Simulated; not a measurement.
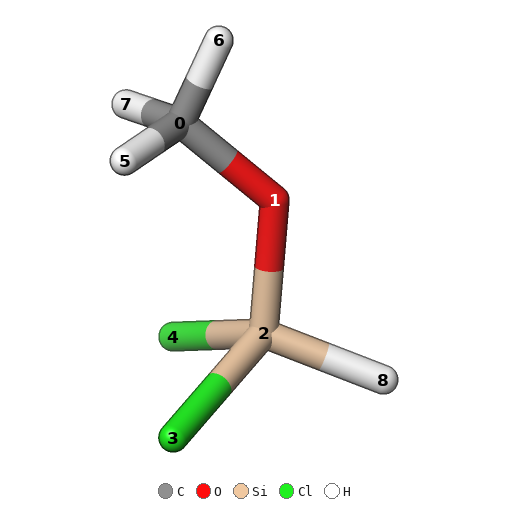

The picture shows the input geometry. Atoms are numbered from 0, in the order of the input.

The calculation was set up as follows.

```yaml
crystal:
  periodic: [false, false, false]
  atoms:
    - {symbol: C, position_ang: [-0.671625, -0.122085, 1.219403]}
    - {symbol: O, position_ang: [0.526101, 0.260063, 0.569634]}
    - {symbol: Si, position_ang: [0.827679, 0.188848, -1.013609]}
    - {symbol: Cl, position_ang: [0.661734, -1.729629, -1.698550]}
    - {symbol: Cl, position_ang: [-0.507105, 1.329354, -2.059907]}
    - {symbol: H, position_ang: [-0.892173, -1.178099, 1.041230]}
    - {symbol: H, position_ang: [-0.533899, 0.037436, 2.288517]}
    - {symbol: H, position_ang: [-1.512830, 0.484321, 0.872838]}
    - {symbol: H, position_ang: [2.190617, 0.683491, -1.236658]}
basis:
  gaussian: {orbitals: def2-SVP}
hamiltonian: {xc: {name: PBE}}
md: {timestep: 0.5 fs, n_steps: 30, ensemble: nvt_nose_hoover, temperature: 1000, initial_velocities: maxwell_boltzmann, seed: 558}
```

Command:

```sh
dft run in.yaml --threads 4 --pin off --events-out ev --progress --plain --max-ram 10444MiB
```

What the program printed (its end):

```
mean field -36044.51463165 eV, -1324.6114808634 hartree, gradient 1.8e-5 eV, S^2 0.000000; 1 other end points of the search recorded, 0 dependent functions left out
the calculation of the forces begins
reference -36044.51466319 eV, -1324.6114820228 hartree; 33, 33 occupied and 69, 69 virtual orbitals, 1119 factors
md step    30: t =    15.00 fs  T =   583.8 K  F+E_penalty+E_count = -36044.51463165 eV  E_kin = 0.528252 eV  conserved = -36043.98983626 eV  (29 SCF iters)
Total energy: -36044.51466319 eV, -1324.6114820228 hartree
Atom 0 at    -0.715374    -0.164552     1.214412 Å, force     2.323650     1.364244     2.908863 eV/Å
Atom 1 at     0.532258     0.297146     0.634129 Å, force     0.154060    -0.419894    -1.296612 eV/Å
Atom 2 at     0.906526     0.174094    -1.046760 Å, force    -1.853628     1.355881     1.734185 eV/Å
Atom 3 at     0.654332    -1.750829    -1.671329 Å, force     0.153399    -0.466097    -0.242202 eV/Å
Atom 4 at    -0.550565     1.362422    -2.090388 Å, force     0.760365    -0.574645     0.353680 eV/Å
Atom 5 at    -1.110807    -0.942816     0.641154 Å, force    -1.277453    -1.720570    -1.338156 eV/Å
Atom 6 at    -0.461750    -0.642385     2.304691 Å, force    -0.592495     1.194846    -2.127522 eV/Å
Atom 7 at    -1.390751     0.728337     1.300240 Å, force     0.016118    -0.605353     0.128304 eV/Å
Atom 8 at     2.230475     0.795148    -1.206054 Å, force     0.315983    -0.128413    -0.120542 eV/Å
Dipole moment:     0.026442    -0.149220     0.159795 e Å
```

Self-consistency was reached.

Cost: the calculation behind this (9 atoms in its input) took 32 s of wall time on 4 threads of Arm Neoverse V1. The host was shared with other jobs. The program was a development build.
